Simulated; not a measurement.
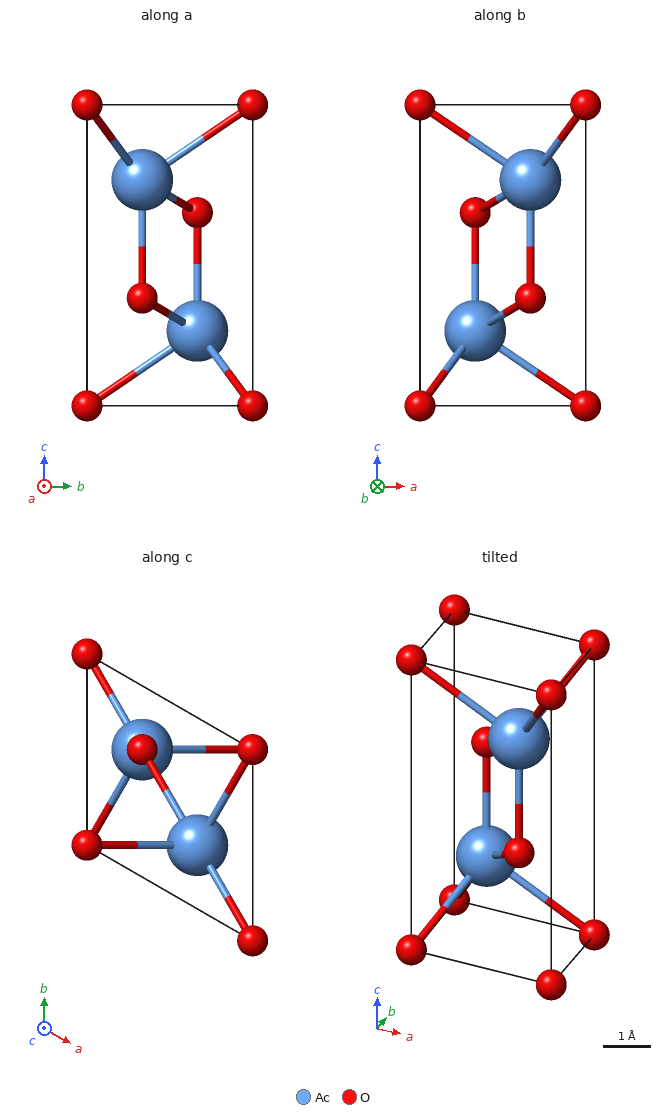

Structure drawing (ball-and-stick), viewed along the a axis, along the b axis, along the c axis and slightly off an axis. The conventional unit cell is outlined; an atom on or near a face, edge or corner is repeated at each equivalent position.

Lattice parameters: a = 4.1082 Å, b = 4.1082 Å, c = 6.4645 Å, α = 90.000°, β = 90.000°, γ = 120.000°.

### Set out the cell and atoms as a CIF with its space group and independent sites, with free fractional coordinates to two decimals.

```cif
data_structure
_symmetry_space_group_name_H-M 'P -3 m 1'
_symmetry_Int_Tables_number 164
_cell_length_a 4.1082
_cell_length_b 4.1082
_cell_length_c 6.4645
_cell_angle_alpha 90.000
_cell_angle_beta 90.000
_cell_angle_gamma 120.000
_cell_volume 94.49
loop_
_atom_site_label
_atom_site_type_symbol
_atom_site_symmetry_multiplicity
_atom_site_Wyckoff_symbol
_atom_site_fract_x
_atom_site_fract_y
_atom_site_fract_z
_atom_site_occupancy
Ac1 Ac 2 d 0.3333 0.6667 0.25 1
O1 O 1 a 0.00 0.00 0.00 1
O2 O 2 d 0.3333 0.6667 0.64 1
```

The cell started as a structure type known for this compound. It was relaxed with DFT PBEsol, scalar-relativistic, plane waves, PAW under a constraint or pressure on the cell, so some stress remains.

At this level of theory the cell isn't at rest (stretched, at -5 GPa), so its distances can differ from those at equilibrium, the more so the softer the solid.

A run of the PBEsol fixed-volume relaxation behind this (5 atoms in its input) took 14 s (wall time) on 4 threads of Arm Neoverse V2, with a peak memory of 0.75 GiB. The command was `dft run input.yaml --threads 4 --pin off --max-ram 8192MiB --backend cpu --events-out ev --progress --plain --runs-dir out`. The host was shared with other jobs. The program was a development build.
